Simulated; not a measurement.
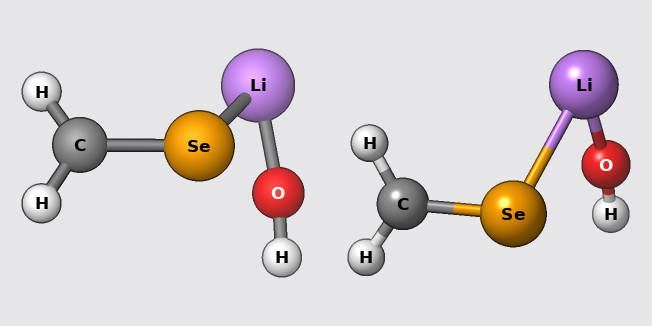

Source: calculation with the program.

Two views of one molecule.

Identify the structure.

Formula CH3LiOSe. This geometry has C1 symmetry. Coordination, clear cases only: 1 Li bent; 1 Se bent; 1 C trigonal planar.

Cost: the run behind this (7 atoms in its input) took 42 s of wall time on 2 threads of Arm Neoverse V2. The host was shared, and the program was a development build.
